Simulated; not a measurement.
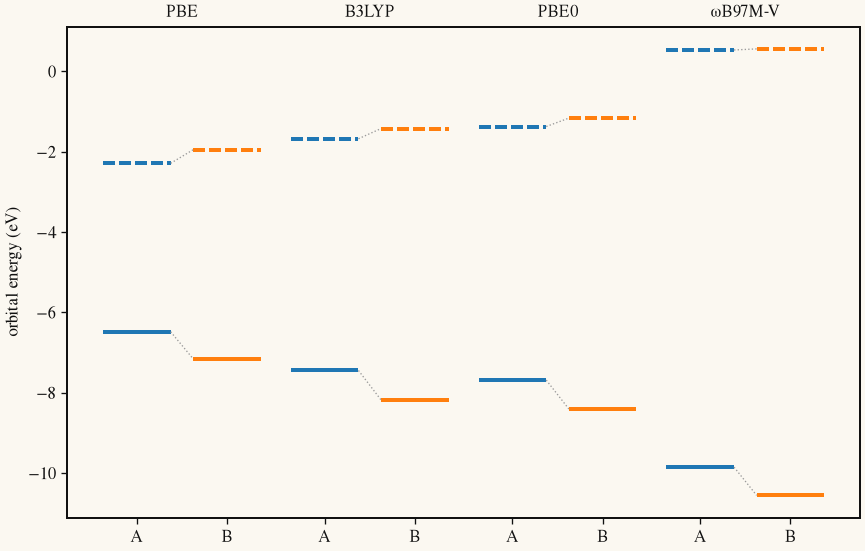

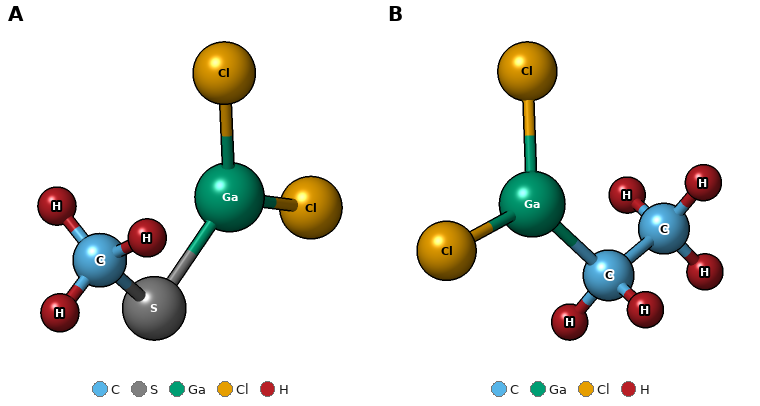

One change: A, CH₃Cl₂GaS (SMILES C[S][Ga]([Cl])[Cl]), becomes B, C₂H₅Cl₂Ga (SMILES C[CH2][Ga]([Cl])[Cl]). CH₃S (bound through S) on Ga is replaced by C₂H₅. HOMO (solid) and LUMO (dashed) computed in def2-TZVPP at PBE0-D4/def2-TZVP geometries, both minima by their frequencies, gas phase. Empty levels above zero depend strongly on the basis.

### What does the change do to HOMO and LUMO?

PBE: the HOMO falls by 0.68 eV, the LUMO rises by 0.34 eV, and the separation goes from 4.20 to 5.21 eV. B3LYP: the HOMO falls by 0.73 eV, the LUMO rises by 0.25 eV, and the separation goes from 5.77 to 6.76 eV. PBE0: the HOMO falls by 0.72 eV, the LUMO rises by 0.21 eV, and the separation goes from 6.31 to 7.24 eV. ωB97M-V: the HOMO falls by 0.70 eV, the LUMO rises by 0.03 eV, and the separation goes from 10.39 to 11.12 eV.

### Do the functionals agree on the effect?

They agree on the direction for both levels; the HOMO shift lies between −0.73 and −0.68 eV and the LUMO shift between 0.03 and 0.34 eV, while the separations themselves differ by up to 6.2 eV between functionals.

Known limits of this run: one conformer of each flexible molecule.
